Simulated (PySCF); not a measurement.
| atom | x (Å) | y (Å) | z (Å) |
| --- | --- | --- | --- |
| C | 2.1907 | 0.7210 | 0.1317 |
| C | 0.7627 | 0.4385 | -0.3818 |
| C | -0.0916 | -0.3742 | 0.6313 |
| C | -1.2871 | -1.1643 | 0.0552 |
| P | -2.7520 | -0.1021 | -0.3799 |
| H | 2.0709 | 1.1357 | 1.1022 |
| H | 2.8524 | -0.1009 | 0.0937 |
| H | 2.6190 | 1.4492 | -0.5040 |
| H | 0.3484 | 1.4174 | -0.7085 |
| H | 0.8573 | -0.0480 | -1.3483 |
| H | 0.5786 | -1.1686 | 0.9689 |
| H | -0.4614 | 0.2558 | 1.4449 |
| H | -0.9399 | -1.8351 | -0.7049 |
| H | -1.8014 | -1.7678 | 0.7841 |
| H | -2.5846 | 0.7255 | 0.7288 |
| H | -2.1220 | 0.8443 | -1.1387 |

Geometry: GFN2-xTB, normal-mode sample at 300 K.

The calculation used wB97X-D/def2-SVPD, SCF density, gas phase in PySCF.

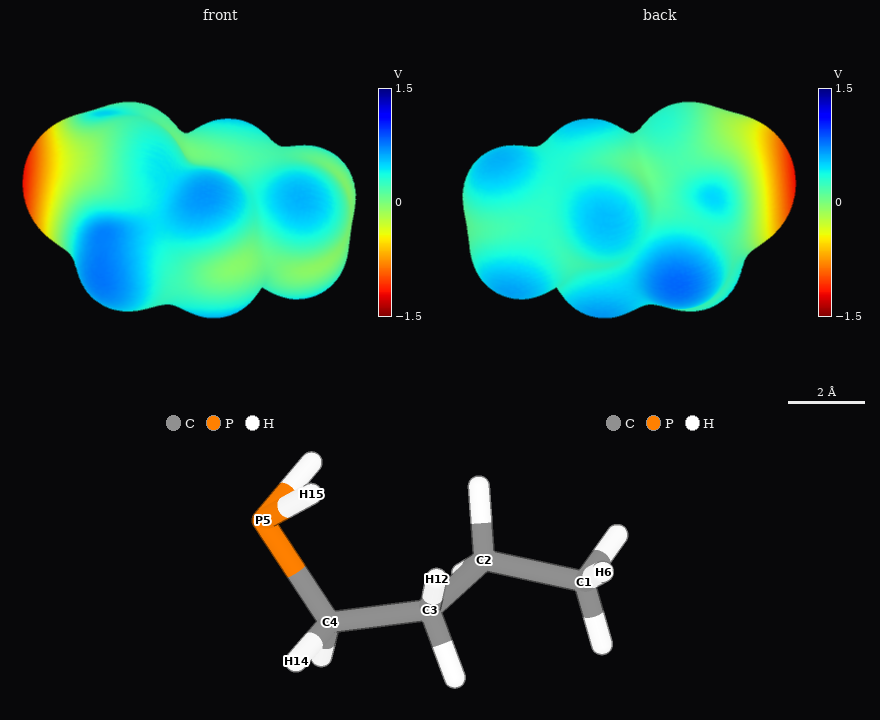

C$_{4}$H$_{11}$P. The electrostatic potential painted on the density surface at 0.002 e/bohr³, seen from the front and from behind; the colour scale runs from red (negative) to blue (positive). The bare structure is drawn below in the same view.

Question: Where is the surface potential most negative and most positive?

Answer: The most negative region (about −1.2 V) lies over P5, the most positive (about +0.8 V) over H13 and H14.

Question: How polar is the molecule by this calculation?

Answer: Its dipole moment is 1.47 D.

The TDDFT wB97X-D/def2-SVPD run behind this (16 atoms in its input) needed 24 s on one thread of Arm Neoverse V2, with a peak memory of 0.81 GiB. The host was shared, so the time is rough.
